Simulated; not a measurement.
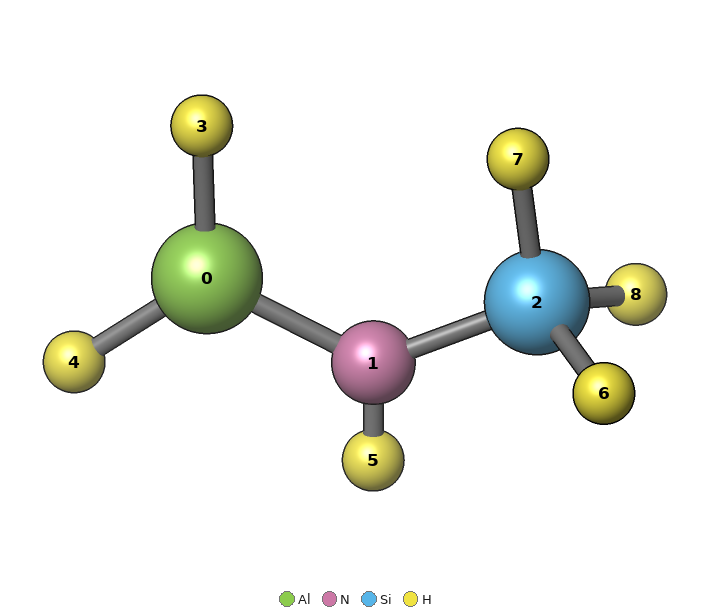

The structure as it stands in the input. Atoms are numbered from 0, in the order of the input.

The calculation was set up as follows.

```yaml
crystal:
  periodic: [false, false, false]
  atoms:
    - {symbol: Al, position_ang: [-0.744372, 0.879581, -1.351800]}
    - {symbol: N, position_ang: [0.325698, 0.550730, 0.035093]}
    - {symbol: Si, position_ang: [0.459878, -0.875611, 0.999152]}
    - {symbol: H, position_ang: [-1.736215, -0.261164, -1.812224]}
    - {symbol: H, position_ang: [-0.632430, 2.302094, -2.037777]}
    - {symbol: H, position_ang: [0.949074, 1.301396, 0.305183]}
    - {symbol: H, position_ang: [1.826873, -1.465949, 0.942145]}
    - {symbol: H, position_ang: [-0.515352, -1.862525, 0.468837]}
    - {symbol: H, position_ang: [0.155248, -0.614854, 2.434291]}
basis:
  gaussian: {orbitals: "6-31G*"}
hamiltonian: {xc: {name: BLYP}, dispersion: d3bj}
md: {timestep: 1 fs, n_steps: 50, ensemble: nve, temperature: 1000, initial_velocities: maxwell_boltzmann, seed: 378}
```

Command:

```sh
dft run in.yaml --threads 2 --pin off --events-out ev --progress --plain --max-ram 4352MiB
```

What the program printed (its end):

```
mean field -16060.54077789 eV, -590.2139873621 hartree, gradient 5.6e-6 eV, S^2 0.000000; 1 other end points of the search recorded, 0 dependent functions left out
the calculation of the forces begins
reference -16060.54116085 eV, -590.2140014353 hartree; 20, 20 occupied and 45, 45 virtual orbitals, 862 factors
md step    50: t =    50.00 fs  T =   261.7 K  F+E_penalty+E_count = -16060.88817957 eV  E_kin = 0.236748 eV  conserved = -16060.65143137 eV  (26 SCF iters, 3 dispersion substeps)
Total energy: -16060.88856253 eV, -590.2267682116 hartree
Atom 0 at    -0.750820     0.969184    -1.412706 Å, force    -0.600656     0.336787    -1.956663 eV/Å
Atom 1 at     0.053408     0.410835     0.053592 Å, force    -0.520300    -0.556602     0.436487 eV/Å
Atom 2 at     0.572053    -0.906642     1.072115 Å, force    -0.594090     0.208639    -0.241434 eV/Å
Atom 3 at    -2.314532     1.174741    -1.787372 Å, force     0.221260    -0.261433     0.301030 eV/Å
Atom 4 at     0.323946     1.465016    -2.581799 Å, force    -0.409044    -0.025421     0.564370 eV/Å
Atom 5 at     0.695244     1.183107     0.032218 Å, force     1.415317     0.628280     0.520257 eV/Å
Atom 6 at     1.997253    -1.144565     0.913896 Å, force     0.924825     0.075036     0.154722 eV/Å
Atom 7 at    -0.020102    -2.150765     0.572547 Å, force    -0.487134    -0.418308    -0.119354 eV/Å
Atom 8 at     0.196232    -0.718425     2.491311 Å, force     0.049823     0.013022     0.340586 eV/Å
Dipole moment:     0.098971     0.062462     0.132426 e Å
```

The run converged.

Cost: the run behind this (9 atoms in its input) took 61 s (wall time) on 2 threads of Arm Neoverse V1. The host was shared, and the program was a development build.
